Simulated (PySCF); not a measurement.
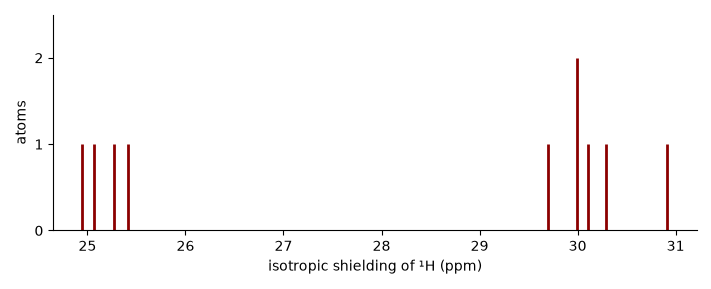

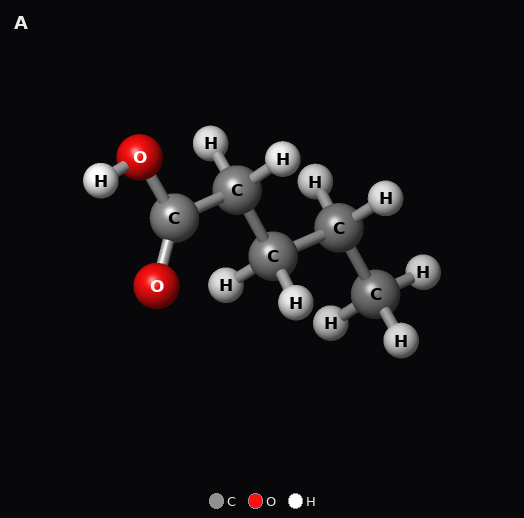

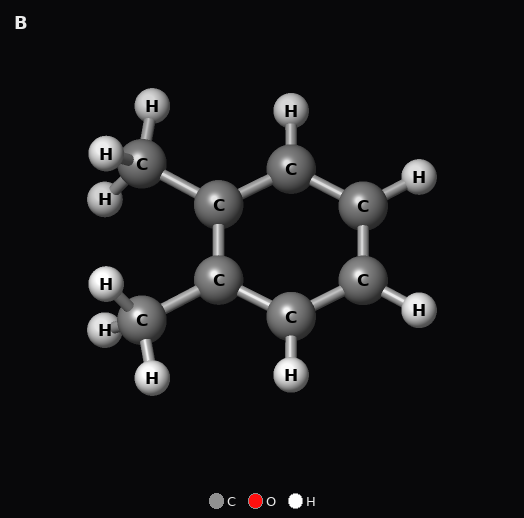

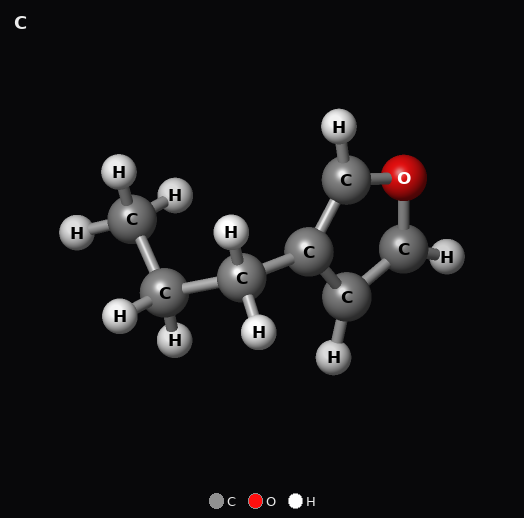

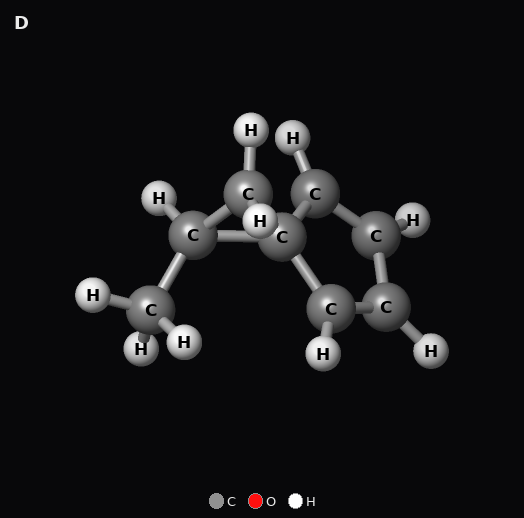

The sticks are computed shieldings of one of the molecules, for one fixed geometry (GFN2-xTB) with near-equal lines merged to their mean. Low shielding means a high chemical shift. Method: GIAO PBE0/pcSseg-1 NMR shielding, non-relativistic, gas phase (PySCF 2.14.0).

Match the spectrum to a structure.

D, `C[C@H]1CC12C=CC=C2`. Its 10 H atoms give lines at 24.95, 25.07, 25.27, 25.41, 29.69, 30.00 (2 atoms), 30.10, 30.29, 30.92 ppm.

Cost: 4 timed runs behind this (PBE0/pcSseg-1 NMR shielding; inputs of 17 to 18 atoms) needed 18 to 43 s of wall time each, on one thread (processor not recorded).
